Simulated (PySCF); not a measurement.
# C₅H₇F: core binding energies at several levels of theory, part 2 of 4

PySCF 2.14.0. Atoms count from 0. Earlier steps stand in the parts before.

**5. Core holes by ΔSCF: PBE0, X2C**

Job settings and geometry (Å):

```
{"job": {"kind": "xps", "xc": "PBE0"}, "charge": 0, "multiplicity": 1}
C     -1.867649     0.000416     0.377116
C     -0.744477     0.313905    -0.598677
C      0.593377    -0.067221    -0.108453
C      1.365817    -0.566127     0.827097
C      2.036124    -0.066880    -0.375702
F      2.725540     1.126821    -0.316625
H     -1.723460     0.535090     1.328018
H     -2.844187     0.295769    -0.033565
H     -1.906805    -1.076335     0.602573
H     -0.716888     1.391763    -0.836242
H     -0.911334    -0.185748    -1.569761
H      1.479211    -1.006824     1.815313
H      2.524396    -0.710772    -1.122787
```

Level: delta-SCF UKS PBE0, pcX-2 on the ionised atom, pcseg-1 elsewhere, spin-free X2C.

What it wrote:

```text
ground state, core basis on atom 0 (C), 150 functions
  cycle   1  E = -294.24056384  |g| = 4.75e-01
  cycle   2  E = -294.21999046  |g| = 6.19e-01
  cycle   3  E = -294.28622091  |g| = 6.28e-02
  cycle   4  E = -294.28690345  |g| = 2.61e-02
  cycle   5  E = -294.28705774  |g| = 4.92e-03
  cycle   6  E = -294.28706390  |g| = 1.96e-03
  cycle   7  E = -294.28706412  |g| = 3.72e-04
  E(ground) = -294.28697086 Eh
hole in C 1s of atom 0
  cycle   1  E = -283.06416802  |g| = 1.51e+00
  cycle   2  E = -282.73326751  |g| = 1.57e+00
  cycle   3  E = -283.58501017  |g| = 2.53e-01
  cycle   4  E = -283.60783676  |g| = 9.33e-02
  cycle   5  E = -283.61155779  |g| = 3.56e-02
  cycle   6  E = -283.61212875  |g| = 1.13e-02
  cycle   7  E = -283.61219441  |g| = 2.42e-03
  cycle   8  E = -283.61219908  |g| = 1.32e-03
  cycle   9  E = -283.61220039  |g| = 5.33e-04
  cycle  10  E = -283.61220117  |g| = 2.00e-04
  E(ion) = -283.61217806 Eh   <S^2> = 0.7629   hole on atom = 1.000   binding energy = 290.476 eV
ground state, core basis on atom 1 (C), 150 functions
  cycle   1  E = -294.28803808  |g| = 5.82e-02
  cycle   2  E = -294.28801632  |g| = 1.64e-02
  cycle   3  E = -294.28797696  |g| = 2.06e-02
  cycle   4  E = -294.28807881  |g| = 3.44e-03
  cycle   5  E = -294.28807983  |g| = 2.01e-04
  E(ground) = -294.28805187 Eh
hole in C 1s of atom 1
  cycle   1  E = -283.04225375  |g| = 1.52e+00
  cycle   2  E = -282.43652599  |g| = 1.78e+00
  cycle   3  E = -283.50909207  |g| = 4.28e-01
  cycle   4  E = -283.55359743  |g| = 2.99e-01
  cycle   5  E = -283.59650389  |g| = 3.71e-02
  cycle   6  E = -283.59706921  |g| = 1.24e-02
  cycle   7  E = -283.59714686  |g| = 2.58e-03
  cycle   8  E = -283.59715191  |g| = 1.50e-03
  cycle   9  E = -283.59715463  |g| = 5.71e-04
  cycle  10  E = -283.59715461  |g| = 2.90e-04
  E(ion) = -283.59717868 Eh   <S^2> = 0.7630   hole on atom = 1.000   binding energy = 290.913 eV
ground state, core basis on atom 2 (C), 150 functions
  cycle   1  E = -294.29216938  |g| = 6.11e-02
  cycle   2  E = -294.29210891  |g| = 2.69e-02
  cycle   3  E = -294.29212245  |g| = 2.58e-02
  cycle   4  E = -294.29226691  |g| = 4.76e-03
  cycle   5  E = -294.29227255  |g| = 4.84e-04
  E(ground) = -294.29212457 Eh
hole in C 1s of atom 2
  cycle   1  E = -283.04183972  |g| = 1.53e+00
  cycle   2  E = -282.25194964  |g| = 1.93e+00
  cycle   3  E = -283.51507315  |g| = 4.63e-01
  cycle   4  E = -283.58568876  |g| = 2.15e-01
  cycle   5  E = -283.60599142  |g| = 4.14e-02
  cycle   6  E = -283.60683573  |g| = 1.15e-02
  cycle   7  E = -283.60694526  |g| = 5.09e-03
  cycle   8  E = -283.60700617  |g| = 3.61e-03
  cycle   9  E = -283.60704125  |g| = 2.21e-03
  cycle  10  E = -283.60705404  |g| = 7.74e-04
  cycle  11  E = -283.60705438  |g| = 3.61e-04
  E(ion) = -283.60691800 Eh   <S^2> = 0.7895   hole on atom = 1.000   binding energy = 290.759 eV
ground state, core basis on atom 3 (C), 150 functions
  cycle   1  E = -294.29089953  |g| = 6.26e-02
  cycle   2  E = -294.29057979  |g| = 4.38e-02
  cycle   3  E = -294.29075414  |g| = 3.45e-02
  cycle   4  E = -294.29104651  |g| = 7.24e-04
  cycle   5  E = -294.29104582  |g| = 2.96e-04
  E(ground) = -294.29096037 Eh
hole in C 1s of atom 3
  cycle   1  E = -283.05099105  |g| = 1.52e+00
  cycle   2  E = -282.35331804  |g| = 1.84e+00
  cycle   3  E = -283.54872130  |g| = 4.04e-01
  cycle   4  E = -283.60479298  |g| = 1.96e-01
  cycle   5  E = -283.61916355  |g| = 4.48e-02
  cycle   6  E = -283.61995992  |g| = 1.30e-02
  cycle   7  E = -283.62005560  |g| = 4.24e-03
  cycle   8  E = -283.62008420  |g| = 3.04e-03
  cycle   9  E = -283.62009641  |g| = 1.24e-03
  cycle  10  E = -283.62010059  |g| = 5.26e-04
  cycle  11  E = -283.62010096  |g| = 1.29e-04
  E(ion) = -283.61999114 Eh   <S^2> = 0.7774   hole on atom = 1.000   binding energy = 290.372 eV
ground state, core basis on atom 4 (C), 150 functions
  cycle   1  E = -294.29395985  |g| = 6.23e-02
  cycle   2  E = -294.29386553  |g| = 3.26e-02
  cycle   3  E = -294.29394250  |g| = 2.60e-02
  cycle   4  E = -294.29408384  |g| = 4.93e-03
  cycle   5  E = -294.29408928  |g| = 3.69e-04
  E(ground) = -294.29381126 Eh
hole in C 1s of atom 4
  cycle   1  E = -282.99265285  |g| = 1.51e+00
  cycle   2  E = -282.25464275  |g| = 1.92e+00
  cycle   3  E = -283.49555856  |g| = 3.42e-01
  cycle   4  E = -283.53766388  |g| = 1.16e-01
  cycle   5  E = -283.54377228  |g| = 2.99e-02
  cycle   6  E = -283.54411698  |g| = 1.50e-02
  cycle   7  E = -283.54422568  |g| = 2.84e-03
  cycle   8  E = -283.54423440  |g| = 1.36e-03
  cycle   9  E = -283.54423536  |g| = 7.64e-04
  cycle  10  E = -283.54423642  |g| = 2.63e-04
  E(ion) = -283.54395118 Eh   <S^2> = 0.7655   hole on atom = 1.000   binding energy = 292.519 eV
ground state, core basis on atom 5 (F), 150 functions
  cycle   1  E = -294.33977634  |g| = 1.10e-01
  cycle   2  E = -294.33958532  |g| = 5.00e-02
  cycle   3  E = -294.33962142  |g| = 4.87e-02
  cycle   4  E = -294.33996326  |g| = 1.69e-03
  cycle   5  E = -294.33996384  |g| = 4.29e-04
  E(ground) = -294.33964164 Eh
hole in F 1s of atom 5
  cycle   1  E = -268.04755908  |g| = 2.60e+00
  cycle   2  E = -267.98409492  |g| = 2.12e+00
  cycle   3  E = -268.87821605  |g| = 4.33e-01
  cycle   4  E = -268.91544437  |g| = 2.89e-01
  cycle   5  E = -268.95580579  |g| = 2.10e-02
  cycle   6  E = -268.95597218  |g| = 8.10e-03
  cycle   7  E = -268.95600522  |g| = 2.03e-03
  cycle   8  E = -268.95600673  |g| = 9.83e-04
  cycle   9  E = -268.95600752  |g| = 3.38e-04
  E(ion) = -268.95556414 Eh   <S^2> = 0.7559   hole on atom = 1.000   binding energy = 690.736 eV
```

Wall time 37 s (1 thread of Arm Neoverse V2, shared host); peak memory 0.57 GiB.

The holes in one table. −ε is the ground-state orbital energy:

| hole | stands for | environment | ΔSCF (eV) | −ε (eV) | ⟨S²⟩ |
| --- | --- | --- | --- | --- | --- |
| C1s on C0 | C0 | methyl carbon | 290.48 | 278.4 | 0.763 |
| C1s on C1 | C1 | allylic sp3 CH2 | 290.91 | 279.0 | 0.763 |
| C1s on C2 | C2 | fully substituted alkene carbon | 290.76 | 279.2 | 0.789 |
| C1s on C3 | C3 | alkene CH | 290.37 | 278.9 | 0.777 |
| C1s on C4 | C4 | three-membered-ring carbon bearing a halogen | 292.52 | 280.6 | 0.766 |
| F1s on F5 | F5 | fluorine on an sp3 carbon | 690.74 | 673.7 | 0.756 |

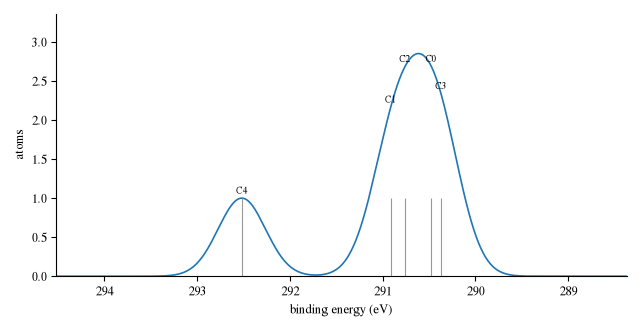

The C1s photoelectron lines, weighted by the number of atoms. Lines are broadened to a width of 0.60 eV (Gaussian).

**6. X-ray photoelectron lines: PBE, X2C**

Settings changed since step 5:

```diff
@@ -1,2 +1,2 @@
-{"job": {"kind": "xps", "xc": "PBE0"}, "charge": 0, "multiplicity": 1}
+{"job": {"kind": "xps", "xc": "PBE"}, "charge": 0, "multiplicity": 1}
 C     -1.867649     0.000416     0.377116
```

Method: delta-SCF UKS PBE, pcX-2 on the ionised atom, pcseg-1 elsewhere, spin-free X2C.

What it wrote:

```text
ground state, core basis on atom 0 (C), 150 functions
  cycle   1  E = -294.19191060  |g| = 5.73e-01
  cycle   2  E = -294.09408619  |g| = 9.13e-01
  cycle   3  E = -294.26463521  |g| = 1.19e-01
  cycle   4  E = -294.26719508  |g| = 4.53e-02
  cycle   5  E = -294.26758916  |g| = 1.66e-02
  cycle   6  E = -294.26764840  |g| = 7.30e-03
  cycle   7  E = -294.26765985  |g| = 1.97e-03
  cycle   8  E = -294.26766026  |g| = 3.34e-04
  E(ground) = -294.26750287 Eh
hole in C 1s of atom 0
  cycle   1  E = -283.05717501  |g| = 1.52e+00
  cycle   2  E = -281.66920183  |g| = 2.23e+00
  cycle   3  E = -283.49115336  |g| = 4.87e-01
  cycle   4  E = -283.51285824  |g| = 4.47e-01
  cycle   5  E = -283.59455407  |g| = 1.55e-01
  cycle   6  E = -283.60533957  |g| = 5.60e-02
  cycle   7  E = -283.60679404  |g| = 1.37e-02
  cycle   8  E = -283.60687335  |g| = 4.27e-03
  cycle   9  E = -283.60688104  |g| = 1.70e-03
  cycle  10  E = -283.60688202  |g| = 4.38e-04
  E(ion) = -283.60681269 Eh   <S^2> = 0.7604   hole on atom = 1.000   binding energy = 290.092 eV
ground state, core basis on atom 1 (C), 150 functions
  cycle   1  E = -294.26813929  |g| = 7.25e-02
  cycle   2  E = -294.26799422  |g| = 2.87e-02
  cycle   3  E = -294.26757425  |g| = 4.95e-02
  cycle   4  E = -294.26817393  |g| = 9.52e-03
  cycle   5  E = -294.26819661  |g| = 8.42e-04
  cycle   6  E = -294.26819628  |g| = 2.85e-04
  E(ground) = -294.26813021 Eh
hole in C 1s of atom 1
  cycle   1  E = -283.03541587  |g| = 1.53e+00
  cycle   2  E = -281.36386978  |g| = 2.41e+00
  cycle   3  E = -283.33671027  |g| = 7.01e-01
  cycle   4  E = -283.42094115  |g| = 5.85e-01
  cycle   5  E = -283.58797203  |g| = 9.59e-02
  cycle   6  E = -283.59106001  |g| = 4.64e-02
  cycle   7  E = -283.59201110  |g| = 1.13e-02
  cycle   8  E = -283.59205790  |g| = 4.45e-03
  cycle   9  E = -283.59206654  |g| = 1.33e-03
  cycle  10  E = -283.59206720  |g| = 3.52e-04
  E(ion) = -283.59206642 Eh   <S^2> = 0.7605   hole on atom = 1.000   binding energy = 290.510 eV
ground state, core basis on atom 2 (C), 150 functions
  cycle   1  E = -294.27187656  |g| = 7.56e-02
  cycle   2  E = -294.27147441  |g| = 4.75e-02
  cycle   3  E = -294.27112734  |g| = 6.05e-02
  cycle   4  E = -294.27196328  |g| = 1.29e-02
  cycle   5  E = -294.27200356  |g| = 1.74e-03
  cycle   6  E = -294.27200562  |g| = 3.70e-04
  E(ground) = -294.27178277 Eh
hole in C 1s of atom 2
  cycle   1  E = -283.03729467  |g| = 1.54e+00
  cycle   2  E = -281.39963659  |g| = 2.43e+00
  cycle   3  E = -283.43119685  |g| = 6.42e-01
  cycle   4  E = -283.52972598  |g| = 4.17e-01
  cycle   5  E = -283.59867346  |g| = 9.58e-02
  cycle   6  E = -283.60274876  |g| = 2.53e-02
  cycle   7  E = -283.60303061  |g| = 9.89e-03
  cycle   8  E = -283.60306603  |g| = 5.30e-03
  cycle   9  E = -283.60308050  |g| = 1.18e-03
  cycle  10  E = -283.60308198  |g| = 8.86e-04
  cycle  11  E = -283.60308281  |g| = 3.11e-04
  E(ion) = -283.60287026 Eh   <S^2> = 0.7742   hole on atom = 1.000   binding energy = 290.316 eV
ground state, core basis on atom 3 (C), 150 functions
  cycle   1  E = -294.27085461  |g| = 7.71e-02
  cycle   2  E = -294.26973701  |g| = 7.19e-02
  cycle   3  E = -294.26984282  |g| = 6.84e-02
  cycle   4  E = -294.27103813  |g| = 3.42e-03
  cycle   5  E = -294.27103972  |g| = 8.59e-04
  cycle   6  E = -294.27104080  |g| = 2.50e-04
  E(ground) = -294.27089317 Eh
hole in C 1s of atom 3
  cycle   1  E = -283.04624679  |g| = 1.53e+00
  cycle   2  E = -281.36446916  |g| = 2.38e+00
  cycle   3  E = -283.47676988  |g| = 5.57e-01
  cycle   4  E = -283.54891299  |g| = 4.31e-01
  cycle   5  E = -283.60794094  |g| = 1.38e-01
  cycle   6  E = -283.61544100  |g| = 3.52e-02
  cycle   7  E = -283.61603980  |g| = 7.68e-03
  cycle   8  E = -283.61606149  |g| = 4.95e-03
  cycle   9  E = -283.61607299  |g| = 1.01e-03
  cycle  10  E = -283.61607349  |g| = 5.19e-04
  cycle  11  E = -283.61607365  |g| = 2.61e-04
  E(ion) = -283.61589953 Eh   <S^2> = 0.7691   hole on atom = 1.000   binding energy = 289.937 eV
ground state, core basis on atom 4 (C), 150 functions
  cycle   1  E = -294.27389762  |g| = 7.76e-02
  cycle   2  E = -294.27342157  |g| = 5.77e-02
  cycle   3  E = -294.27355916  |g| = 5.01e-02
  cycle   4  E = -294.27402720  |g| = 1.42e-02
  cycle   5  E = -294.27407762  |g| = 1.39e-03
  cycle   6  E = -294.27407733  |g| = 4.98e-04
  E(ground) = -294.27370704 Eh
hole in C 1s of atom 4
  cycle   1  E = -282.99019277  |g| = 1.52e+00
  cycle   2  E = -279.12904660  |g| = 2.98e+00
  cycle   3  E = -283.14696115  |g| = 9.43e-01
  cycle   4  E = -283.41590400  |g| = 5.96e-01
  cycle   5  E = -283.53173136  |g| = 1.70e-01
  cycle   6  E = -283.54065443  |g| = 7.98e-02
  cycle   7  E = -283.54364858  |g| = 1.58e-02
  cycle   8  E = -283.54370720  |g| = 1.07e-02
  cycle   9  E = -283.54376293  |g| = 1.93e-03
  cycle  10  E = -283.54376519  |g| = 6.78e-04
  cycle  11  E = -283.54376586  |g| = 1.56e-04
  E(ion) = -283.54339522 Eh   <S^2> = 0.7622   hole on atom = 1.000   binding energy = 291.987 eV
ground state, core basis on atom 5 (F), 150 functions
  cycle   1  E = -294.31994306  |g| = 1.39e-01
  cycle   2  E = -294.31904568  |g| = 8.80e-02
  cycle   3  E = -294.31888402  |g| = 9.50e-02
  cycle   4  E = -294.32022520  |g| = 4.34e-03
  cycle   5  E = -294.32022921  |g| = 1.84e-03
  cycle   6  E = -294.32022922  |g| = 6.90e-04
  cycle   7  E = -294.32022987  |g| = 1.35e-04
  E(ground) = -294.31979511 Eh
hole in F 1s of atom 5
  cycle   1  E = -268.03307985  |g| = 2.62e+00
  cycle   2  E = -267.33635354  |g| = 2.57e+00
  cycle   3  E = -268.67601333  |g| = 7.49e-01
  cycle   4  E = -268.79284469  |g| = 5.60e-01
  cycle   5  E = -268.94398094  |g| = 4.29e-02
  cycle   6  E = -268.94403594  |g| = 3.82e-02
  cycle   7  E = -268.94474694  |g| = 9.68e-03
  cycle   8  E = -268.94479133  |g| = 2.05e-03
  cycle   9  E = -268.94479399  |g| = 6.73e-04
  cycle  10  E = -268.94479388  |g| = 1.29e-04
  E(ion) = -268.94420983 Eh   <S^2> = 0.7547   hole on atom = 1.000   binding energy = 690.505 eV
```

Wall time 21 s (1 thread of Arm Neoverse V2, shared host); peak memory 0.57 GiB.

Binding energies by hole, beside the orbital energy of the ground state; the difference holds orbital relaxation and, for a density functional, its self-interaction error:

| hole | stands for | environment | ΔSCF (eV) | −ε (eV) | ⟨S²⟩ |
| --- | --- | --- | --- | --- | --- |
| C1s on C0 | C0 | methyl carbon | 290.09 | 269.2 | 0.760 |
| C1s on C1 | C1 | allylic sp3 CH2 | 290.51 | 269.8 | 0.761 |
| C1s on C2 | C2 | fully substituted alkene carbon | 290.32 | 269.8 | 0.774 |
| C1s on C3 | C3 | alkene CH | 289.94 | 269.5 | 0.769 |
| C1s on C4 | C4 | three-membered-ring carbon bearing a halogen | 291.99 | 271.2 | 0.762 |
| F1s on F5 | F5 | fluorine on an sp3 carbon | 690.50 | 659.7 | 0.755 |

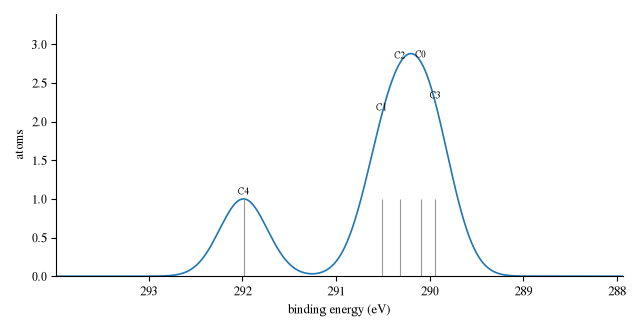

The C1s photoelectron lines, weighted by the number of atoms. Lines are broadened to a width of 0.60 eV (Gaussian).

(Continued in part 3 of 4.)
